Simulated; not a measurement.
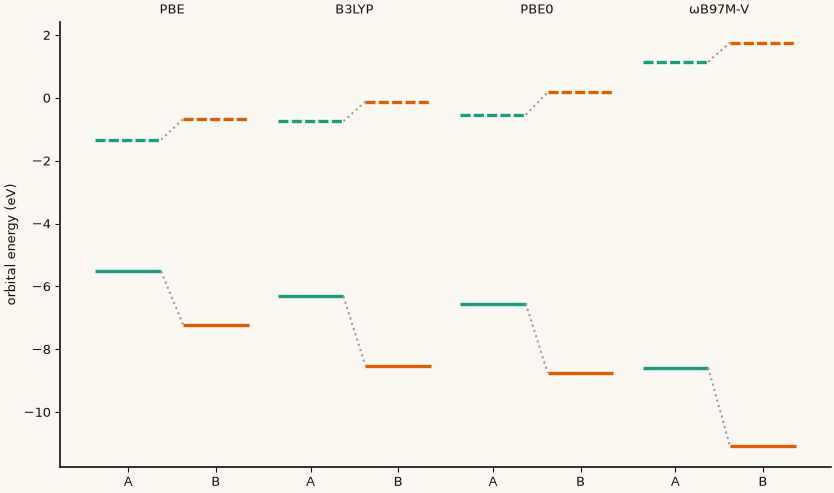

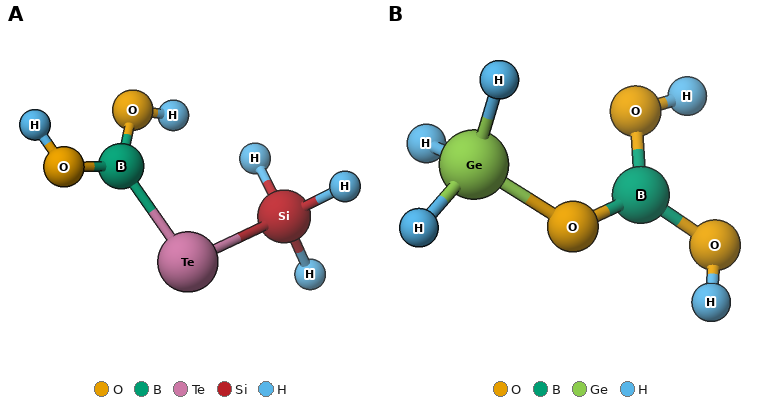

One change: A, BSiH₅TeO₂ (SMILES OB(O)[Te][SiH3]), becomes B, BGeH₅O₃ (SMILES OB(O)[O][GeH3]). SiH₃Te (bound through Te) on B is replaced by GeH₃O (bound through O). HOMO (solid) and LUMO (dashed) computed in def2-TZVPP at PBE0-D4/def2-TZVP geometries, both minima by their frequencies, gas phase. Empty levels above zero depend strongly on the basis.

What does the change do to HOMO and LUMO?

Answer. PBE: the HOMO falls by 1.69 eV, the LUMO rises by 0.65 eV, and the separation goes from 4.20 to 6.53 eV. B3LYP: the HOMO falls by 2.20 eV, the LUMO rises by 0.63 eV, and the separation goes from 5.57 to 8.40 eV. PBE0: the HOMO falls by 2.21 eV, the LUMO rises by 0.72 eV, and the separation goes from 6.01 to 8.94 eV. ωB97M-V: the HOMO falls by 2.51 eV, the LUMO rises by 0.61 eV, and the separation goes from 9.74 to 12.85 eV.

Do the functionals agree on the effect?

Answer. They agree on the direction for both levels; the HOMO shift lies between −2.51 and −1.69 eV and the LUMO shift between 0.61 and 0.72 eV, while the separations themselves differ by up to 6.3 eV between functionals.

Note: core potentials past krypton; spin-orbit coupling is left out, and with Te it can shift these values; one conformer of each flexible molecule.
